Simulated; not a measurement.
# The band structure of 1T-SrI₂ monolayer

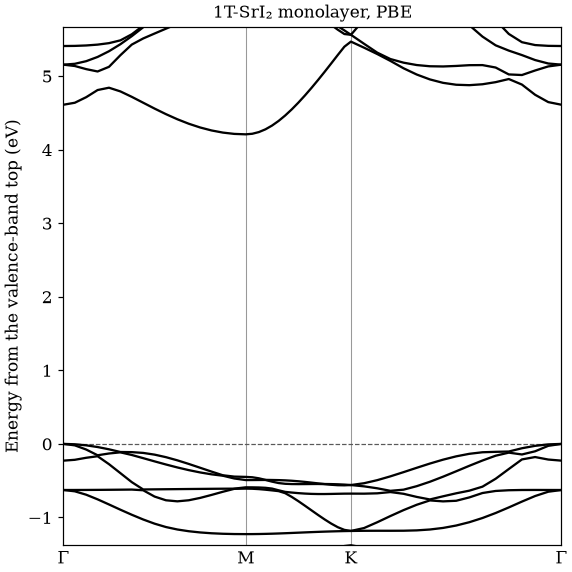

1T-SrI₂ monolayer, a = 4.719 Å in the plane. These bands were computed with PBE (a plane-wave cutoff of 420 eV and 12 × 12 × 1 k-points). Zero is the top of the valence band.

On the lines shown, the highest filled state is at Γ, the lowest empty one at M. That makes an indirect gap of 4.21 eV. Vertical transitions start at 4.61 eV, at Γ. The uppermost set of filled bands, five in number, spans 1.2 eV on these lines. Gaps from PBE tend to fall short of measured ones, often by a third or more. Spin–orbit coupling is left out.

The run (SCF, bands and DOS, PBE-D3(BJ), SrI2, 3 atoms, k-mesh 12×12×1, cutoff 420 eV) took 20 s on 2 threads of Arm Neoverse V2, shared host.
